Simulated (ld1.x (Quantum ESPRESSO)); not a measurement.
**Pm: generating and testing a TM potential**

Aim: build the potential from the settings below, then test how well it stands in for the atom: other configurations, scattering, ghost states and the plane-wave cutoff that it needs.

The numbers are computed with ld1.x (Quantum ESPRESSO) 7.5 (PBEsol, scalar-relativistic, spin-unpolarised reference atom).

### 1 The design

The settings as typed:

| Property | Result |
| --- | --- |
| element | promethium (Pm, Z = 61) |
| type | norm-conserving Troullier–Martins (Kleinman–Bylander form) |
| frozen core | [Xe] |
| valence charge | 7 |
| reference configuration | 4f5 5d0 6s2 6p0 |
| partial waves | 6s (bound): rc 4.00 bohr; 6p (bound, empty): rc 4.20 bohr; 5d (bound, empty): rc 3.75 bohr; 4f (bound): rc 1.55 bohr |
| local potential | all-electron potential smoothed inside 1.25 bohr (lloc = -1) |
| core correction | Bessel-smoothed model core inside 1.45 bohr |

### 2 Generation

The input, Pm.in:

```
 &input
   title='Pm', zed=61., rel=1, dft='PBESOL', iswitch=3,
   config='[Xe] 4f5 5d0 6s2 6p0',
   nld=4, rlderiv=4.55, eminld=-2.0, emaxld=5.0, deld=0.02
 /
 &inputp
   pseudotype=2, tm=.true., lloc=-1, rcloc=1.25,
   nlcc=.true., new_core_ps=.true., rcore=1.45,
   file_pseudopw='Pm.UPF', file_wfcaegen='ae.wfc', file_wfcncgen='nc.wfc', file_beta='beta', file_chi='chi'
 /
4
6S  1  0   2.00   0.00  4.00  4.00  0.0
6P  2  1   0.00   0.00  4.20  4.20  0.0
5D  3  2   0.00   0.00  3.75  3.75  0.0
4F  4  3   5.00   0.00  1.55  1.55  0.0
 &test
   configts(1)='4f5 5d0 6s2 6p0'
 /
```

Run with:

```
ld1.x < Pm.in > Pm.out
```

Output in Pm.out (without the banner and most projector matrices):

```text
     Program LD1 v.7.5
     --------------------------- All-electron run ----------------------------

     Pm
     scalar relativistic calculation

     atomic number is 61.00
     dft =PBESOL   lsd =0 sic =0 latt =0  beta=0.20 tr2=1.0E-14
     Exchange-correlation= PBESOL
                           (   1   4  10   8   0   0   0)
     mesh =1259 r(mesh) = 100.89962 a.u. xmin = -7.00 dx = 0.01250
     1 Ry =  13.60569312 eV, c = 137.03599908

     n l     nl                  e(Ry)          e(Ha)          e(eV)
     1 0     1S 1( 2.00)     -3307.7980     -1653.8990    -45004.8849
     2 0     2S 1( 2.00)      -537.8279      -268.9140     -7317.5214
     2 1     2P 1( 6.00)      -480.3455      -240.1727     -6535.4329
     3 0     3S 1( 2.00)      -117.2656       -58.6328     -1595.4799
     3 1     3P 1( 6.00)       -99.2193       -49.6096     -1349.9467
     4 0     4S 1( 2.00)       -23.2987       -11.6493      -316.9948
     4 1     4P 1( 6.00)       -17.3763        -8.6882      -236.4169
     3 2     3D 1(10.00)       -74.4760       -37.2380     -1013.2979
     5 0     5S 1( 2.00)        -3.0796        -1.5398       -41.8998
     5 1     5P 1( 6.00)        -1.6672        -0.8336       -22.6827
     4 2     4D 1(10.00)        -9.0146        -4.5073      -122.6504
     4 3     4F 1( 5.00)        -0.1609        -0.0804        -2.1889
     5 2     5D 1( 0.00)        -0.1337        -0.0668        -1.8190
     6 0     6S 1( 2.00)        -0.2617        -0.1308        -3.5602
     6 1     6P 1( 0.00)        -0.0885        -0.0442        -1.2039

     final scf error:  2.4E-15 reached in  30 iterations

     Etot =  -20033.942866 Ry,  -10016.971433 Ha, -272575.678673 eV

     Ekin =   21368.025949 Ry,   10684.012974 Ha,  290726.803703 eV
     Encl =  -48721.619738 Ry,  -24360.809869 Ha, -662891.406605 eV
     Eh   =    7769.673259 Ry,    3884.836629 Ha,  105711.790024 eV
     Exc  =    -450.022336 Ry,    -225.011168 Ha,   -6122.865797 eV

     normalization and overlap integrals

     s(1S/1S) =  1.000000  <r> =   0.0232  <r2> =    0.0007  r(max) =   0.0148
     s(2S/2S) =  1.000000  <r> =   0.0990  <r2> =    0.0116  r(max) =   0.0843
     s(2P/2P) =  1.000000  <r> =   0.0871  <r2> =    0.0093  r(max) =   0.0673
     s(3S/3S) =  1.000000  <r> =   0.2606  <r2> =    0.0776  r(max) =   0.2379
     s(3P/3P) =  1.000000  <r> =   0.2589  <r2> =    0.0777  r(max) =   0.2350
     s(4S/4S) =  1.000000  <r> =   0.5930  <r2> =    0.3969  r(max) =   0.5497
     s(4P/4P) =  1.000000  <r> =   0.6280  <r2> =    0.4485  r(max) =   0.5779
     s(3D/3D) =  1.000000  <r> =   0.2363  <r2> =    0.0657  r(max) =   0.1924
     s(5S/5S) =  1.000000  <r> =   1.4399  <r2> =    2.3337  r(max) =   1.2861
     s(5P/5P) =  1.000000  <r> =   1.6938  <r2> =    3.2656  r(max) =   1.4574
     s(4D/4D) =  1.000000  <r> =   0.6885  <r2> =    0.5502  r(max) =   0.6000
     s(4F/4F) =  1.000000  <r> =   1.0681  <r2> =    1.6274  r(max) =   0.6387
     s(5D/5D) =  1.000000  <r> =   3.3122  <r2> =   13.7275  r(max) =   2.2015
     s(6S/6S) =  1.000000  <r> =   4.3556  <r2> =   21.5269  r(max) =   3.7215
     s(6P/6P) =  1.000000  <r> =   6.0311  <r2> =   41.8377  r(max) =   4.9611

     ------------------------ End of All-electron run ------------------------

     --------------------- Generating NC pseudopotential ---------------------

      Generating local potential from pseudized AE potential:
      Matching radius rcloc =   1.2500

      Local pseudo, rcloc= 1.239 Estimated cut-off energy=    16.12 Ry

      Computing core charge for nlcc:

       r > 1.46 : true rho core
      Core charge pseudized with two Bessel functions
      Integrated core pseudo-charge :  12.90

      Wfc   6S  rcut= 4.011  Using Troullier-Martins method

      Wfc   6P  rcut= 4.217  Using Troullier-Martins method

      Wfc   5D  rcut= 3.721  Using Troullier-Martins method

      Wfc   4F  rcut= 1.551  Using Troullier-Martins method

     ------------------- End of pseudopotential generation -------------------

     [... the all-electron block is printed once more ...]


     Computing logarithmic derivative in   4.57403
     Computing logarithmic derivative in   4.57403
     Computing the partial wave expansion
     R is outside the sphere for l=    0 j= 0.00
     R is outside the sphere for l=    1 j= 0.00
     R is outside the sphere for l=    2 j= 0.00
     R is outside the sphere for l=    3 j= 0.00

     ---------------------- Testing the pseudopotential ----------------------

     Pm
     scalar relativistic calculation

     atomic number is 61.00   valence charge is  7.00
     dft =PBESOL   lsd =0 sic =0 latt =0  beta=0.20 tr2=1.0E-14
     mesh =1259 r(mesh) = 100.89962 xmin = -7.00 dx = 0.01250

     n l     nl             e AE (Ry)        e PS (Ry)    De AE-PS (Ry)
     4 3     4F   1( 5.00)       -0.16088       -0.16088       -0.00000
     3 2     5D   1( 0.00)       -0.13369       -0.13369        0.00000
     1 0     6S   1( 2.00)       -0.26167       -0.26167        0.00000
     2 1     6P   1( 0.00)       -0.08849       -0.08849       -0.00000

     eps = 4.8E-15  iter =  7

     Etot =  -20033.942866 Ry,  -10016.971433 Ha, -272575.678673 eV
     Etotps =   -43.301748 Ry,     -21.650874 Ha,    -589.150290 eV

     Ekin =     103.706955 Ry,      51.853477 Ha,    1411.004999 eV
     Encl =    -114.845098 Ry,     -57.422549 Ha,   -1562.547163 eV
     Ehrt =      27.115695 Ry,      13.557847 Ha,     368.927823 eV
     Ecxc =     -26.078618 Ry,     -13.039309 Ha,    -354.817668 eV
     (Ecc =     -15.650504 Ry,      -7.825252 Ha,    -212.935950 eV)
     Epseu=     -33.200681 Ry,     -16.600341 Ha,    -451.718281 eV

     ---------------------- End of pseudopotential test ----------------------
```

Wall time 3 s (1 thread of Intel Xeon Platinum 8375C at 2.90GHz, shared host). This counts the later configuration tests of the new file too.

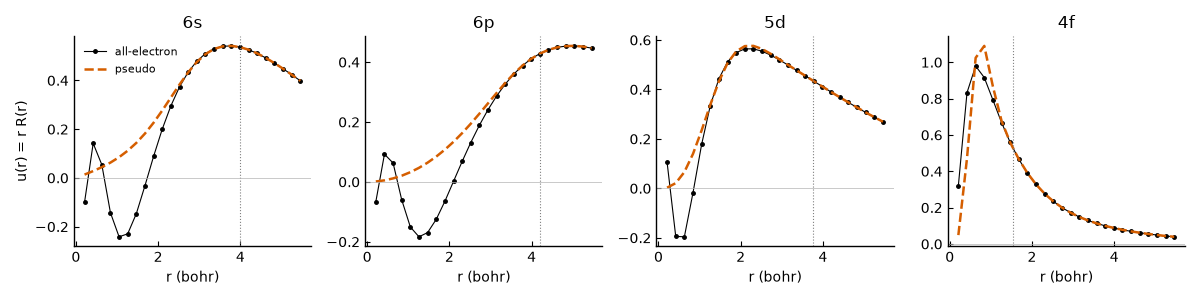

All-electron and pseudo partial waves (6s, 6p, 5d, 4f), with the matching radii dotted. The curves join 26 sampled radii, too few to resolve the innermost nodes.

### 3 Transferability test

The input, Pm.test.in:

```
 &input
   title='Pm', zed=61., rel=1, dft='PBESOL', iswitch=2,
   config='[Xe] 4f5 5d0 6s2 6p0'
 /
 &test
   file_pseudo='Pm.UPF', nconf=8,
   configts(1)='4f5 5d0 6s2 6p0',
   configts(2)='4f5 5d0 6s1 6p0',
   configts(3)='4f5 5d0 6s0 6p0',
   configts(4)='4f4 5d0 6s0 6p0',
   configts(5)='4f5 5d1 6s0 6p0',
   configts(6)='4f4 5d1 6s2 6p0',
   configts(7)='4f5 5d0 6s1 6p1',
   configts(8)='4f3 5d0 6s0 6p0'
 /
```

Run with:

```
ld1.x < Pm.test.in > Pm.test.out
```

Pm.test.out, the pseudopotential blocks, each with the warnings that came before it:

```text
     ---------------------- Testing the pseudopotential ----------------------

     Pm
     scalar relativistic calculation

     atomic number is 61.00   valence charge is  7.00
     dft =PBESOL   lsd =0 sic =0 latt =0  beta=0.20 tr2=1.0E-14
     mesh =1259 r(mesh) = 100.89962 xmin = -7.00 dx = 0.01250

     n l     nl             e AE (Ry)        e PS (Ry)    De AE-PS (Ry)
     4 3     4F   1( 5.00)       -0.16088       -0.16088       -0.00000
     3 2     5D   1( 0.00)       -0.13369       -0.13369        0.00000
     1 0     6S   1( 2.00)       -0.26167       -0.26167        0.00000
     2 1     6P   1( 0.00)       -0.08849       -0.08849       -0.00000

     eps = 1.4E-15  iter =  7

     Etot =  -20033.942866 Ry,  -10016.971433 Ha, -272575.678672 eV
     Etotps =   -43.301748 Ry,     -21.650874 Ha,    -589.150292 eV

     Ekin =     103.706955 Ry,      51.853477 Ha,    1411.005000 eV
     Encl =    -114.845098 Ry,     -57.422549 Ha,   -1562.547164 eV
     Ehrt =      27.115695 Ry,      13.557847 Ha,     368.927822 eV
     Ecxc =     -26.078618 Ry,     -13.039309 Ha,    -354.817668 eV
     (Ecc =     -15.650504 Ry,      -7.825252 Ha,    -212.935950 eV)
     Epseu=     -33.200681 Ry,     -16.600341 Ha,    -451.718282 eV

     ---------------------- End of pseudopotential test ----------------------

     Warning: n=2, l=1 expected 0 nodes, found 1
     ---------------------- Testing the pseudopotential ----------------------

     Pm
     [...]
     n l     nl             e AE (Ry)        e PS (Ry)    De AE-PS (Ry)
     4 3     4F   1( 5.00)       -0.60282       -0.60269       -0.00013
     3 2     5D   1( 0.00)       -0.53494       -0.53688        0.00195
     1 0     6S   1( 1.00)       -0.61061       -0.61227        0.00167
     2 1     6P   1( 0.00)       -0.38535       -0.38535        0.00000

     eps = 6.7E-15  iter =  9

     Etot =  -20033.509903 Ry,  -10016.754951 Ha, -272569.787911 eV
     Etotps =   -42.868054 Ry,     -21.434027 Ha,    -583.249582 eV
     dEtot_ae =       0.432963 Ry
     dEtot_ps =       0.433694 Ry,   Delta E=      -0.000731 Ry

     [...]
     ---------------------- End of pseudopotential test ----------------------

     ---------------------- Testing the pseudopotential ----------------------

     Pm
     [...]
     n l     nl             e AE (Ry)        e PS (Ry)    De AE-PS (Ry)
     4 3     4F   1( 5.00)       -1.11842       -1.12601        0.00759  !
     3 2     5D   1( 0.00)       -0.99548       -1.00633        0.01085  !
     1 0     6S   1( 0.00)       -0.98657       -0.99695        0.01038  !
     2 1     6P   1( 0.00)       -0.70339       -0.70339        0.00000

     eps = 1.5E-16  iter =  7

     Etot =  -20032.713119 Ry,  -10016.356560 Ha, -272558.947124 eV
     Etotps =   -42.066112 Ry,     -21.033056 Ha,    -572.338612 eV
     dEtot_ae =       1.229746 Ry
     dEtot_ps =       1.235636 Ry,   Delta E=      -0.005890 Ry

     [...]
     ---------------------- End of pseudopotential test ----------------------

     Warning: n=3, l=2 expected 0 nodes, found 1
     ---------------------- Testing the pseudopotential ----------------------

     Pm
     [...]
     n l     nl             e AE (Ry)        e PS (Ry)    De AE-PS (Ry)
     4 3     4F   1( 4.00)       -2.33017       -2.54609        0.21592  !
     3 2     5D   1( 0.00)       -1.78275       -1.86278        0.08004  !
     1 0     6S   1( 0.00)       -1.57768       -1.61239        0.03471  !
     2 1     6P   1( 0.00)       -1.21223       -1.21223        0.00000

     eps = 2.5E-17  iter =  7

     Etot =  -20031.005277 Ry,  -10015.502639 Ha, -272535.710750 eV
     Etotps =   -40.258084 Ry,     -20.129042 Ha,    -547.739134 eV
     dEtot_ae =       2.937588 Ry
     dEtot_ps =       3.043664 Ry,   Delta E=      -0.106076 Ry

     [...]
     ---------------------- End of pseudopotential test ----------------------

     ---------------------- Testing the pseudopotential ----------------------

     Pm
     [...]
     n l     nl             e AE (Ry)        e PS (Ry)    De AE-PS (Ry)
     4 3     4F   1( 5.00)       -0.47138       -0.45122       -0.02016  !
     3 2     5D   1( 1.00)       -0.44339       -0.44175       -0.00164
     1 0     6S   1( 0.00)       -0.54321       -0.54536        0.00214
     2 1     6P   1( 0.00)       -0.33391       -0.38766        0.05375  !

     eps = 3.3E-16  iter = 11

     Etot =  -20033.421830 Ry,  -10016.710915 Ha, -272568.589619 eV
     Etotps =   -42.777856 Ry,     -21.388928 Ha,    -582.022386 eV
     dEtot_ae =       0.521036 Ry
     dEtot_ps =       0.523891 Ry,   Delta E=      -0.002856 Ry

     [...]
     ---------------------- End of pseudopotential test ----------------------

     ---------------------- Testing the pseudopotential ----------------------

     Pm
     [...]
     n l     nl             e AE (Ry)        e PS (Ry)    De AE-PS (Ry)
     4 3     4F   1( 4.00)       -0.55250       -0.68363        0.13113  !
     3 2     5D   1( 1.00)       -0.20988       -0.23160        0.02172  !
     1 0     6S   1( 2.00)       -0.29074       -0.28731       -0.00343
     2 1     6P   1( 0.00)       -0.09722       -0.09722        0.00000

     eps = 2.9E-15  iter = 20

     Etot =  -20033.762463 Ry,  -10016.881231 Ha, -272573.224170 eV
     Etotps =   -43.074257 Ry,     -21.537128 Ha,    -586.055122 eV
     dEtot_ae =       0.180403 Ry
     dEtot_ps =       0.227491 Ry,   Delta E=      -0.047088 Ry

     [...]
     ---------------------- End of pseudopotential test ----------------------

     BEWARE! Errors in PS-KS equations
     ---------------------- Testing the pseudopotential ----------------------

     Pm
     [...]
     n l     nl             e AE (Ry)        e PS (Ry)    De AE-PS (Ry)
     4 3     4F   1( 5.00)       -0.25162       -0.60269        0.35107  !
     3 2     5D   1( 0.00)       -0.20251       -0.20251        0.00000
     1 0     6S   1( 1.00)       -0.31148       -0.61227        0.30079  !
     2 1     6P   1( 1.00)       -0.13092       -0.16749        0.03657  !

     eps = 1.0E-14  iter = 35

     Etot =  -20033.766071 Ry,  -10016.883036 Ha, -272573.273264 eV
     Etotps =   -43.035547 Ry,     -21.517774 Ha,    -585.528448 eV
     dEtot_ae =       0.176794 Ry
     dEtot_ps =       0.266201 Ry,   Delta E=      -0.089406 Ry

     [...]
     ---------------------- End of pseudopotential test ----------------------

     Warning: n=1, l=0 expected 0 nodes, found 2
     Warning: n=4, l=3 expected 0 nodes, found 1
     ---------------------- Testing the pseudopotential ----------------------

     Pm
     [...]
     n l     nl             e AE (Ry)        e PS (Ry)    De AE-PS (Ry)
     4 3     4F   1( 3.00)       -3.74272       -4.22888        0.48616  !
     3 2     5D   1( 0.00)       -2.68218       -2.85938        0.17720  !
     1 0     6S   1( 0.00)       -2.24589       -2.24589        0.00000
     2 1     6P   1( 0.00)       -1.80471       -1.80471        0.00000

     eps = 2.3E-18  iter =  7

     Etot =  -20027.980370 Ry,  -10013.990185 Ha, -272494.554784 eV
     Etotps =   -36.887471 Ry,     -18.443736 Ha,    -501.879617 eV
     dEtot_ae =       5.962496 Ry
     dEtot_ps =       6.414276 Ry,   Delta E=      -0.451781 Ry

     [...]
     ---------------------- End of pseudopotential test ----------------------
```

1 test gave no usable energy difference (4f5 5d0 6s1 6p1).

The tests as a table, with energies relative to 4f5 5d0 6s2 6p0. A star marks tests that logged a warning.

```csv
valence configuration,charge,ΔE all-electron (eV),error AE − PS (meV)
4f5 5d0 6s1 6p0 *,+1,5.891,-9.9
4f5 5d0 6s0 6p0,+2,16.732,-80
4f4 5d0 6s0 6p0 *,+3,39.968,-1443
4f5 5d1 6s0 6p0,+1,7.089,-39
4f4 5d1 6s2 6p0,0,2.455,-641
4f3 5d0 6s0 6p0 *,+4,81.124,-6147
```

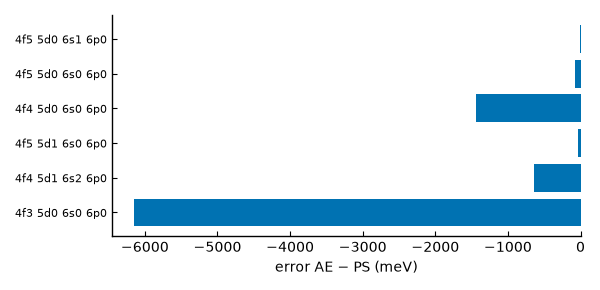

Error of the potential in each test configuration.

### 4 Scattering by logarithmic derivatives

Taken from the files of the generation run. The phase is arctan(r·u′/u) with u = r·R, unwrapped, with energies in Ry. A pole is an energy at which the radial function vanishes at the test radius. The pseudo phase is shifted by a multiple of π to meet the all-electron one at the reference energy. Levels narrower than the energy grid can be missing from the poles. The last column is the largest difference on the grid between −1 and +1 Ry.

| channel | radius (bohr) | reference (Ry) | poles AE | poles PS | window around the reference with phases within 0.05 rad (Ry) | largest difference near zero (rad) |
| --- | --- | --- | --- | --- | --- | --- |
| s | 4.57 | -0.26 | 0.25, 3.03 | 0.24, 2.57 | below 1.0 | 0.029 |
| p | 4.57 | -0.09 | -1.67, 0.81, 3.79 | 0.34, 1.07, 4.15 | -1.6 to 0.1 | 3.069 |
| d | 4.57 | -0.13 | 0.02, 1.93 | 0.02, 1.96 | below 3.0 | 0.043 |
| f | 4.57 | -0.16 | -0.15, 1.44, 3.74 | -0.15, 1.45, 3.82 | below 2.2 | 0.010 |

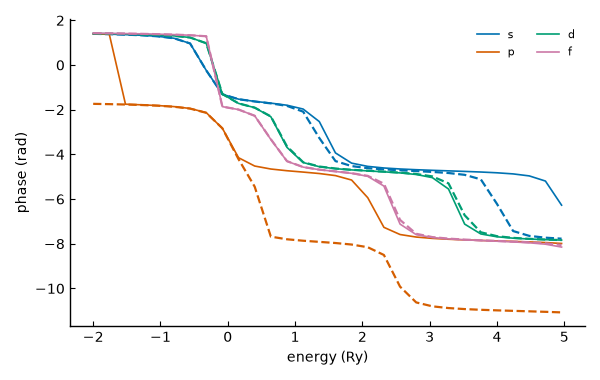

All-electron (solid) and pseudo (dashed) phases against energy.

### 5 Cutoff and ghost test in a Bessel basis

This step uses the generator's waves and projectors in a separate script. Basis: spherical Bessel functions vanishing at 20 bohr, q² up to the cutoff; potential fixed at the reference.

All-electron valence levels (Ry): 6s -0.2617, 6p -0.0885, 5d -0.1337, 4f -0.1609. The lowest levels of each channel (Ry) by cutoff; the last column sums, over occupied levels, occupation times the distance from the level at 400 Ry. A positive value at high cutoff is not a bound level.

```csv
cutoff (Ry),s #1,s #2,s #3,p #1,p #2,d #1,f #1,Σ f·Δε (mRy)
8,-10.5162,-0.2616,0.0040,-2.6271,-0.0884,-0.1205,0.0922,1265.7
15,-14.5274,-0.2617,0.0036,-5.8839,-0.0884,-0.1336,0.0922,1265.4
25,-17.0411,-0.5767,-0.2617,-8.0855,-0.0884,-0.1337,0.0922,1265.4
40,-18.2071,-1.7367,-0.2617,-9.2495,-0.0884,-0.1337,0.0922,1265.3
55,-18.4282,-2.1347,-0.2617,-9.5770,-0.0884,-0.1337,0.0922,1265.2
70,-18.4737,-2.2535,-0.2617,-9.6544,-0.0884,-0.1337,0.0921,1264.9
100,-18.4854,-2.2936,-0.2617,-9.6769,-0.0884,-0.1337,-0.0179,714.7
140,-18.4861,-2.2965,-0.2617,-9.6779,-0.0884,-0.1337,-0.1543,33.0
160,-18.4861,-2.2966,-0.2617,-9.6779,-0.0884,-0.1337,-0.1602,3.6
200,-18.4861,-2.2966,-0.2617,-9.6779,-0.0884,-0.1337,-0.1606,1.5
230,-18.4861,-2.2966,-0.2617,-9.6779,-0.0884,-0.1337,-0.1607,0.8
300,-18.4861,-2.2966,-0.2617,-9.6779,-0.0884,-0.1337,-0.1609,0.1
400,-18.4861,-2.2966,-0.2617,-9.6779,-0.0884,-0.1337,-0.1609,0.0
```

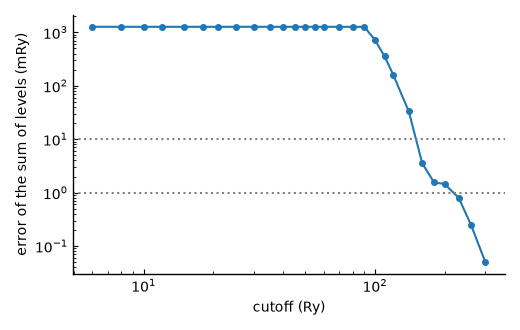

Occupation-weighted error of the valence levels against the cutoff; the dotted lines mark 10 and 1 mRy.

The sum stays within 10 mRy from 160 Ry and within 1 mRy from 230 Ry. The sum leaves out empty levels, which can need more. Ghost test: ghost states, bound below the all-electron valence or empty levels of the same l: s at -251.5 eV, p at -131.7 eV, s at -31.2 eV.

### 6 Results

```
                                                quantity                                                                             value
               cutoffs for 10 and 1 mRy, occupied levels                                                                 160 Ry and 230 Ry
                                            bound ghosts                                  s at -251.52 eV, p at -131.67 eV, s at -31.25 eV
                            largest test error (AE − PS)  -6147 meV, for 4f3 5d0 6s0 6p0 (one of 4 tests with a warning) (1 test unsolved)
largest phase difference near zero energy, channels read                                                                         3.069 rad
```

In words: It has a bound ghost (s, p), a state that the atom doesn't have, and that rules the file out. The worst unpolarised test, 4f3 5d0 6s0 6p0, is off by 6147 meV on 81.1 eV; by total energies transferability rates as poor. That test lies far up in energy; among those under 40 eV, nearer to bonding, the largest error is 1443 meV. Of the tests 1 gave no usable energy difference, which is a warning in itself. The potential is very hard: the looser tolerance needs 160 Ry. The slowest occupied level is 4f: taken alone it needs 160 Ry to come within 1 mRy, against 6 Ry or less for 6s. Near zero energy the largest phase difference among the channels read is 3.07 rad, in the p channel. A step near π is an extra or missing state, not a misfit of shape. The pseudo curves have a pole with no partner nearby in the atom's: p at 0.34 Ry. At positive energy that is a spurious or a displaced resonance.
